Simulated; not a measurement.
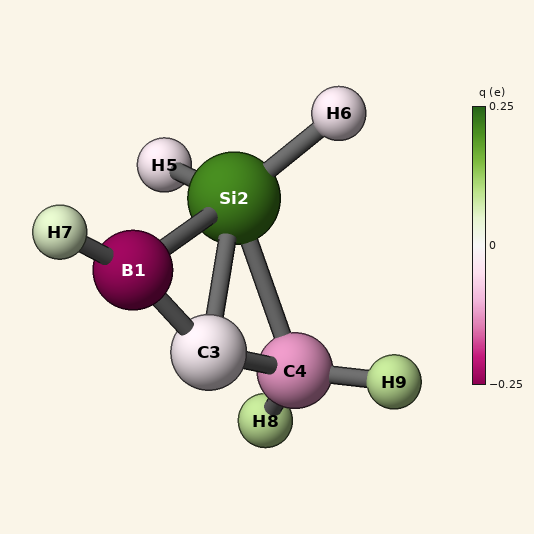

Atoms are coloured by their Mulliken charges. The computed structure is the end point of a PBE-D4/def2-SVP optimisation. No frequency run is at hand to confirm it as a minimum. Properties computed with RKS PBE-D4/def2-SVP.

List the Mulliken charges.

```
atom  value (e)
  B1      −0.23
 Si2       0.21
  C3      −0.02
  C4      −0.12
  H5      −0.03
  H6      −0.03
  H7       0.05
  H8       0.09
  H9       0.09
```

Mulliken values depend strongly on the basis set and can even reverse the polarity of a bond.

Run time: the run behind this (9 atoms in its input) needed 55 s on 2 threads of Arm Neoverse V1. The host was shared, so the time is rough. The program was a development build.
